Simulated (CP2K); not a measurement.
# Inner-shell spectrum of fluoroacetonitrile

Where do the core excitations of fluoroacetonitrile lie (C K and N K edges), and which settings decide that?

Calculated with CP2K 2026.2; linear-response TDDFT with core-valence separation, all-electron GAPW.

### Step 1. The structure

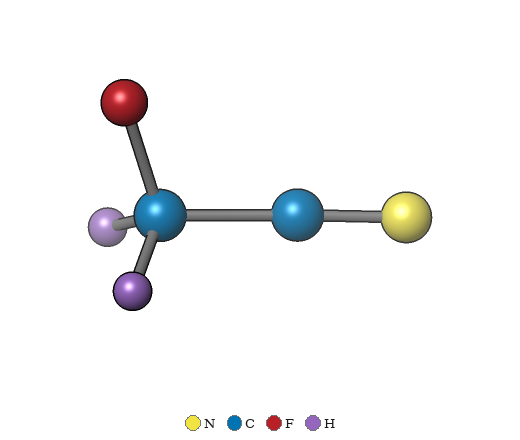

The starting structure, seen tilted (nitrogen yellow, carbon blue, fluorine red, hydrogen purple).

Bond lengths: N1–C2 1.162 Å, C2–C3 1.464 Å, C3–F4 1.362 Å, C3–H5 1.093 Å, C3–H6 1.093 Å. Angles: N1–C2–C3 178.5°, C2–C3–F4 109.6°, C2–C3–H5 111.4°, C2–C3–H6 111.4°, F4–C3–H5 107.8°, F4–C3–H6 107.8°, H5–C3–H6 108.8°.

### Step 2. Geometry

The start structure is a rough guess, built from the bonding pattern.

Contents of run.inp:

```
&GLOBAL
  PROJECT mol
  RUN_TYPE GEO_OPT
  PRINT_LEVEL LOW
  PREFERRED_DIAG_LIBRARY SCALAPACK
&END GLOBAL
&MOTION
  &GEO_OPT
    OPTIMIZER BFGS
    MAX_ITER 60
    MAX_FORCE 6.0E-4
    MAX_DR 6.0E-3
    RMS_DR 3.0E-3
  &END GEO_OPT
&END MOTION
&FORCE_EVAL
  &DFT
    BASIS_SET_FILE_NAME BASIS_MOLOPT_UZH
    POTENTIAL_FILE_NAME POTENTIAL_UZH
    CHARGE 0
    &MGRID
      CUTOFF 320
      REL_CUTOFF 40
    &END MGRID
    &SCF
      EPS_SCF 1.0E-6
      MAX_SCF 60
    &END SCF
    &XC
      &XC_FUNCTIONAL PBE
      &END XC_FUNCTIONAL
    &END XC
  &END DFT
  &SUBSYS
    &CELL
      ABC 11 11 11
      PERIODIC XYZ
    &END CELL
    &TOPOLOGY
      &CENTER_COORDINATES
      &END CENTER_COORDINATES
    &END TOPOLOGY
    &COORD
      N     2.151600    0.101200   -0.006300
      C     0.991500    0.037100   -0.001800
      C    -0.467700   -0.081200    0.008300
      F    -1.026900    1.152700   -0.136900
      H    -0.826500   -0.502000    0.951300
      H    -0.822000   -0.707700   -0.814600
    &END COORD
    &KIND N
      BASIS_SET TZV2P-MOLOPT-PBE-GTH-q5
      POTENTIAL GTH-PBE-q5
    &END KIND
    &KIND C
      BASIS_SET TZV2P-MOLOPT-PBE-GTH-q4
      POTENTIAL GTH-PBE-q4
    &END KIND
    &KIND F
      BASIS_SET TZV2P-MOLOPT-PBE-GTH-q7
      POTENTIAL GTH-PBE-q7
    &END KIND
    &KIND H
      BASIS_SET TZV2P-MOLOPT-PBE-GTH-q1
      POTENTIAL GTH-PBE-q1
    &END KIND
  &END SUBSYS
&END FORCE_EVAL
```

Command:

```sh
> OMP_NUM_THREADS=2 cp2k.psmp -i run.inp -o run.out
```

Numbers of over 12 decimals in the logs are rounded to 6 here.

Output:

```text
 [... set-up and first SCF ...]
    15 DIIS/Diag.  0.11E-05    0.7     0.00000055       -46.7104499781 -4.56E-11
  *** SCF run converged in    15 steps ***
  Electronic density on regular grids:        -21.9999999995        0.0000000005
  Core density on regular grids:               21.9999999989       -0.0000000011
  Total charge density on r-space grids:       -0.0000000005
  Total charge density g-space grids:          -0.0000000005
  Overlap energy of the core charge distribution:               6.73741e-06
[...]
Total charge density on r-space grids:       -0.0000022258
  Total charge density g-space grids:          -0.0000022258
  Overlap energy of the core charge distribution:               6.49075e-06
  Self energy of the core charge distribution:               -118.676830
  Core Hamiltonian energy:                                     34.471010
  Hartree energy:                                              48.752303
  Exchange-correlation energy:                                -11.258630
  Total energy:                                               -46.712141
 ENERGY| Total FORCE_EVAL ( QS ) energy [hartree]            -46.712141
```

Elapsed: 2 min, on 2 threads of Arm Neoverse V1, shared host; peak memory 0.74 GiB; 3.3 min of CPU time.

The optimisation converged. Bond lengths (Å): N1–C2 1.163, C2–C3 1.463, C3–F4 1.402, C–H 1.100.

### Step 3. C K edge, PBEh(45%), aug-cc-pVTZ

One atom of each bonding pattern is excited: C2 (bonded to C and N) and C3 (bonded to C, F and 2 H).

Contents of run.inp:

```
&GLOBAL
  PROJECT mol
  RUN_TYPE ENERGY
  PRINT_LEVEL LOW
  PREFERRED_DIAG_LIBRARY SCALAPACK
&END GLOBAL
&FORCE_EVAL
  &DFT
    BASIS_SET_FILE_NAME EMSL_BASIS_SETS
    POTENTIAL_FILE_NAME POTENTIAL
    AUTO_BASIS RI_XAS MEDIUM
    CHARGE 0
    &MGRID
      CUTOFF 300
      REL_CUTOFF 50
      NGRIDS 5
    &END MGRID
    &QS
      METHOD GAPW
    &END QS
    &POISSON
      PERIODIC NONE
      PSOLVER WAVELET
    &END POISSON
    &SCF
      SCF_GUESS ATOMIC
      EPS_SCF 1.0E-07
      MAX_SCF 60
    &END SCF
    &XC
      &XC_FUNCTIONAL
        &HYB_GGA_XC_PBEH
          _BETA 0.45
        &END HYB_GGA_XC_PBEH
      &END XC_FUNCTIONAL
      &HF
        FRACTION 0.45
        &MEMORY
          MAX_MEMORY 4800
        &END MEMORY
      &END HF
    &END XC
    &XAS_TDP
      &DONOR_STATES
        DEFINE_EXCITED BY_INDEX
        ATOM_LIST 2 3
        STATE_TYPES 1s 1s
        N_SEARCH 4
        LOCALIZE
      &END DONOR_STATES
      TAMM_DANCOFF T
      N_EXCITED 30
      GRID C 150 200
      &KERNEL
        RI_REGION 3
        &XC_FUNCTIONAL
          &HYB_GGA_XC_PBEH
            _BETA 0.45
          &END HYB_GGA_XC_PBEH
        &END XC_FUNCTIONAL
        &EXACT_EXCHANGE
          FRACTION 0.45
        &END EXACT_EXCHANGE
      &END KERNEL
    &END XAS_TDP
    &LOCALIZE
    &END LOCALIZE
  &END DFT
  &SUBSYS
    &CELL
      ABC 12 12 12
      PERIODIC NONE
    &END CELL
    &TOPOLOGY
      &CENTER_COORDINATES
      &END CENTER_COORDINATES
    &END TOPOLOGY
    &COORD
      N     2.148267    0.116848   -0.008736
      C     0.989458    0.019353   -0.002993
      C    -0.470110   -0.086536    0.008563
      F    -1.038759    1.185351   -0.147835
      H    -0.813830   -0.505876    0.966119
      H    -0.815026   -0.729140   -0.815119
    &END COORD
    &KIND N
      BASIS_SET aug-cc-pVTZ
      POTENTIAL ALL
    &END KIND
    &KIND C
      BASIS_SET aug-cc-pVTZ
      POTENTIAL ALL
    &END KIND
    &KIND F
      BASIS_SET aug-cc-pVTZ
      POTENTIAL ALL
    &END KIND
    &KIND H
      BASIS_SET aug-cc-pVTZ
      POTENTIAL ALL
    &END KIND
  &END SUBSYS
&END FORCE_EVAL
```

Output:

```text
[banner, memory and clock lines left out]
 [... set-up lines ...]
 [... banner ...]
 TOTAL NUMBERS AND MAXIMUM NUMBERS
  Total number of            - Atomic kinds:                                   4
                             - Atoms:                                          6
                             - Shell sets:                                    70
                             - Shells:                                        74
                             - Primitive Cartesian functions:                110
                             - Cartesian basis functions:                    270
                             - Spherical basis functions:                    230
  Maximum angular momentum of the orbital basis functions:                     3
 SCF PARAMETERS         Density guess:                                    ATOMIC
                        max_scf:                                              60
                        max_scf_history:                                       0
                        max_diis:                                              4
                        eps_scf:                                        1.00E-07
                        eps_scf_history:                                0.00E+00
                        eps_diis:                                       1.00E-01
                        eps_eigval:                                     1.00E-05
                        level_shift [a.u.]:                             0.000000
                        Mixing method:                           DIRECT_P_MIXING
                        No outer SCF
 Extrapolation method: initial_guess
 Number of electrons:                                                         30
 Number of occupied orbitals:                                                 15
 Number of molecular orbitals:                                                15
 Number of orbital functions:                                                230
 Number of independent orbital functions:                                    230
 SCF WAVEFUNCTION OPTIMIZATION
  Step     Update method      Time    Convergence         Total energy    Change
     1 P_Mix/Diag. 0.40E+00   25.5     0.27006312      -232.4151847081 -2.32E+02
     2 P_Mix/Diag. 0.40E+00    3.4     0.17857883      -232.0627371481  3.52E-01
     3 P_Mix/Diag. 0.40E+00    3.4     0.12336341      -231.9209679513  1.42E-01
     4 P_Mix/Diag. 0.40E+00    3.3     0.08381258      -231.8617491864  5.92E-02
     5 DIIS/Diag.  0.11E-01    3.4     0.06293529      -231.8358176783  2.59E-02
     6 DIIS/Diag.  0.92E-02    3.3     0.00532643      -231.8112040088  2.46E-02
     7 DIIS/Diag.  0.26E-01    3.3     0.00790671      -231.8108447661  3.59E-04
     8 DIIS/Diag.  0.26E-02    3.5     0.00080857      -231.8112608186 -4.16E-04
     9 DIIS/Diag.  0.79E-03    3.4     0.00022472      -231.8112628941 -2.08E-06
    10 DIIS/Diag.  0.66E-04    3.4     0.00001843      -231.8112631974 -3.03E-07
    11 DIIS/Diag.  0.20E-04    3.3     0.00000420      -231.8112632006 -3.26E-09
    12 DIIS/Diag.  0.15E-04    3.3     0.00000198      -231.8112632009 -2.64E-10
    13 DIIS/Diag.  0.52E-05    3.3     0.00000095      -231.8112632010 -1.03E-10
    14 DIIS/Diag.  0.19E-05    3.3     0.00000055      -231.8112632010 -1.21E-11
    15 DIIS/Diag.  0.17E-05    3.3     0.00000029      -231.8112632010 -1.34E-12
    16 DIIS/Diag.  0.43E-06    3.3     0.00000006      -231.8112632010 -6.25E-13
  *** SCF run converged in    16 steps ***
  Electronic density on regular grids:        -22.3610636802        7.6389363198
  Core density on regular grids:               30.0000000000        0.0000000000
  Hard and soft densities (Lebedev):         -147.1750515217     -139.5361164084
  Total Rho_soft + Rho1_hard - Rho1_soft      -29.9999987934
  Total charge density (r-space):               0.0000012066
  Total Rho_soft + Rho0_soft (g-space):         0.0000011583
  Overlap energy of the core charge distribution:               2.52069e-05
  Self energy of the core charge distribution:               -213.409408
  Core Hamiltonian energy:                                    -26.049672
  Hartree energy:                                              65.228814
  Exchange-correlation energy:                                 -6.672175
  Hartree-Fock Exchange energy:                               -12.437552
  GAPW| Exc from hard and soft atomic rho1:                    -9.505289
  GAPW| local Eh = 1 center integrals:                        -28.966008
  Total energy:                                              -231.811263
  !===========================================================================!
  !                              XAS TDP                                      !
  !    Starting TDDFPT driven X-rays absorption spectroscopy calculations     !
  !===========================================================================!
  # Create and initialize the XAS_TDP environment
 LOCALIZE| The spread relative to a set of orbitals is computed
 LOCALIZE| Orbitals to be localized: Those with index between          1 and        4
 LOCALIZE| Spread defined by the Berry phase operator
 LOCALIZE| Optimal unitary transformation generated by Jacobi algorithm
  XAS_TDP| Reference calculation: Restricted Closed-Shell Kohn-Sham
  XAS_TDP| Tamm-Dancoff Approximation (TDA): On
  XAS_TDP| Transition Dipole Representation: VELOCITY
  XAS_TDP| EPS_PGF_XAS: 1.0E-05 (= EPS_PGF_ORB)
  XAS_TDP| EPS_FILTER: 1.0E-10
  XAS_TDP| Radial Grid(s) Info: Kind,  na,  nr
                                   C, 150, 200
  XAS_TDP| RI Region's Radius:  3.00 Ang
  XAS_TDP| XC Kernel Functional(s) used for the kernel:
 [... set-up lines ...]
  XAS_TDP| Exact Exchange Kernel: Yes
  EXACT_EXCHANGE| Scale: 0.450
  EXACT_EXCHANGE| Potential : Coulomb
  EXACT_EXCHANGE| EPS_SCREENING: 1.0E-08
  XAS_TDP| Overlap matrix occupation:  1.00
  # Localizing core orbitals for better identification
    Spread Functional     sum_in -w_i ln(|z_in|^2)    sum_in w_i(1-|z_in|^2)
                          sum_in w_i(1-|z_in|^2)/n
    Initial Spread (Berry) :                 0.3101419965        0.3098062630
                                             0.0774515657
    Localization by iterative Jacobi rotation
    Localization  for spin   1 converged in      2 iterations
    Spread Functional     sum_in -w_i ln(|z_in|^2)    sum_in w_i(1-|z_in|^2)
                          sum_in w_i(1-|z_in|^2)/n
    Total Spread (Berry) :                   0.3100099045        0.3096745046
                                             0.0774186261
  # Diagonalize localized MOs wrt the KS matrix in the subspace of each excited
    atom for better donor state identification.
  # Assign the relevant subset of the    4  lowest energy MOs to excited atoms
                    Associated    Associated        Distance to   MO spread (Ang^2)
  Spin  MO index    atom index     atom kind    MO center (Ang)   -w_i ln(|z_ij|^2)
     1         3             3             C          1.405E-04           2.758E-02
     1         4             2             C          3.621E-05           2.765E-02
  # Integrating the xc kernel on the atomic grids ...
      Excited atom, natoms in RI_REGION:
                 2                    6
                 3                    6
  # Computing the RI 3-center Coulomb integrals ...
  # Computing the RI 3-center Exchange integrals for batch    1(/   1) of 2 atoms of kind: C
  # Start of calculations for donor state of type 1s for atom   2 of kind C
    The following localized MO(s) have been associated with the donor state(s)
    based on the overlap with the components of a minimal STO basis:
                                             Spin   MO index     overlap(sum)
                                                1          4          1.00807
    The next best overlap for spin 1 is 0.00000 for MO with index    1
    Mulliken population analysis retricted to the associated MO(s) yields:
                                                  Spin  MO index     charge
                                                     1         4      1.009
    Calculations done:
    First singlet XAS excitation energy (eV):                281.669554
  # Start of calculations for donor state of type 1s for atom   3 of kind C
    The following localized MO(s) have been associated with the donor state(s)
    based on the overlap with the components of a minimal STO basis:
                                             Spin   MO index     overlap(sum)
                                                1          3          1.00095
    The next best overlap for spin 1 is 0.00000 for MO with index    1
    Mulliken population analysis retricted to the associated MO(s) yields:
                                                  Spin  MO index     charge
                                                     1         3      1.002
    Calculations done:
    First singlet XAS excitation energy (eV):                284.652368
  !===========================================================================!
  !     End of TDDFPT driven X-rays absorption spectroscopy calculations      !
  !===========================================================================!
 ENERGY| Total FORCE_EVAL ( QS ) energy [hartree]           -231.811263
```

Wall time 92 s (2 threads); peak memory 2.9 GiB.

230 basis functions. The leading line of an atom is its first one with 35 % of the strongest within 2.5 eV of its lowest line over the strength cut. The first lines with a strength over 0.0015, states within 0.01 eV together:

```
                       atom  energy (eV)  states  strength, one atom
     C2 (bonded to C and N)       281.67       1              0.0459
                                  282.13       1              0.0581
                                  286.36       1              0.0135
                                  287.22       1              0.0074
                                  287.75       1              0.0046
                                  288.43       1              0.0026
                                  288.82       1              0.0070
C3 (bonded to C, F and 2 H)       284.65       1              0.0409
                                  286.78       1              0.0139
                                  287.00       1              0.0033
                                  288.13       1              0.0188
                                  288.36       1              0.0474
                                  288.95       1              0.0061
                                  289.73       1              0.0253
```

On this uncorrected scale the thresholds (GW2X ionisation energy less its shift, from the run below) lie at C2 287.5 and C3 289.8 eV; lines above them are discretised continuum.

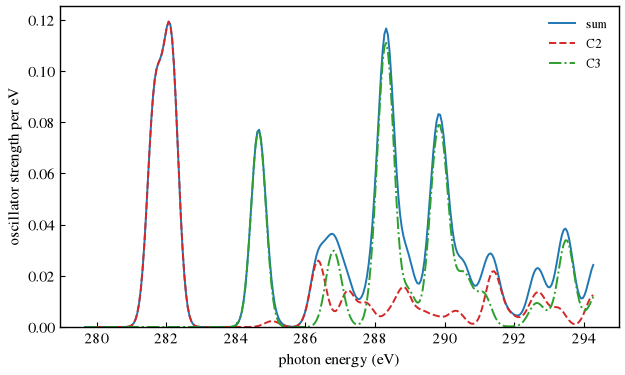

The C K spectrum of all atoms, Gaussian full width 0.5 eV.

### Step 4. GW2X correction, C K edge

Changed: GW2X switched on. The orbitals of the earlier run with this functional and basis are copied in, so most of the SCF is skipped.

Edit run.inp of step 3 so:

```diff
@@ -25,3 +25,3 @@
     &SCF
-      SCF_GUESS ATOMIC
+      SCF_GUESS RESTART
       EPS_SCF 1.0E-07
@@ -64,2 +64,4 @@
       &END KERNEL
+      &GW2X
+      &END GW2X
     &END XAS_TDP
```

Output:

```text
 [... SCF ...]
 Total energy:                                              -231.811263
 [...]
  # Start of calculations for donor state of type 1s for atom   2 of kind C
    The following localized MO(s) have been associated with the donor state(s)
    based on the overlap with the components of a minimal STO basis:
                                             Spin   MO index     overlap(sum)
                                                1          4          1.00807
    The next best overlap for spin 1 is 0.00000 for MO with index    1
    Mulliken population analysis retricted to the associated MO(s) yields:
                                                  Spin  MO index     charge
                                                     1         4      1.009
    - GW2X correction for donor MO with spin  1 and MO index    4:
                             iteration                convergence (eV)
                                     1                       12.052081
                                     2                        1.687286
                                     3                        0.016726
                                     4                        0.000024
      Final GW2X shift for this donor MO (eV):   5.353885
    Calculations done:
    First singlet XAS excitation energy (eV):                287.023444
    Ionization potentials for XPS (GW2X):                    292.873508
  # Start of calculations for donor state of type 1s for atom   3 of kind C
    The following localized MO(s) have been associated with the donor state(s)
    based on the overlap with the components of a minimal STO basis:
                                             Spin   MO index     overlap(sum)
                                                1          3          1.00095
    The next best overlap for spin 1 is 0.00000 for MO with index    1
    Mulliken population analysis retricted to the associated MO(s) yields:
                                                  Spin  MO index     charge
                                                     1         3      1.002
    - GW2X correction for donor MO with spin  1 and MO index    3:
                             iteration                convergence (eV)
                                     1                       12.061857
                                     2                        1.359512
                                     3                        0.013395
                                     4                        0.000118
      Final GW2X shift for this donor MO (eV):   5.627993
    Calculations done:
    First singlet XAS excitation energy (eV):                290.280361
    Ionization potentials for XPS (GW2X):                    295.378962
  !===========================================================================!
  !     End of TDDFPT driven X-rays absorption spectroscopy calculations      !
  !===========================================================================!
 ENERGY| Total FORCE_EVAL ( QS ) energy [hartree]           -230.835251
```

Run time: 44 s. Hardware: 2 threads; peak memory 3.3 GiB; 78 s of CPU time.

The closing ENERGY line (-230.835 Ha) differs from the SCF total energy (-231.811 Ha); it is printed after the GW2X step and isn't used here.

Against PBEh(45%) in aug-cc-pVTZ, the leading lines move by +5.35 eV (C2, to 287.02) and +5.63 eV (C3, to 290.28).

| atom | GW2X shift (eV) | core ionisation energy (eV) | leading line (eV) | term value (eV) |
| --- | --- | --- | --- | --- |
| C2 | 5.35 | 292.87 | 287.02 | 5.85 |
| C3 | 5.63 | 295.38 | 290.28 | 5.10 |

(Continued in part 2 of 3.)

[Banner, clock and machine lines of the logs are left out without a mark of their own.]

[Logs are printed without paths, hosts, clocks, repeated set-up lines and the standing remarks that a program may print on its own settings, such as how far it seeks lower states.]

[Hosts, paths, dates, database ids (printed as entryN), source tags and the programs' standing remarks are cut or masked in the printed files.]
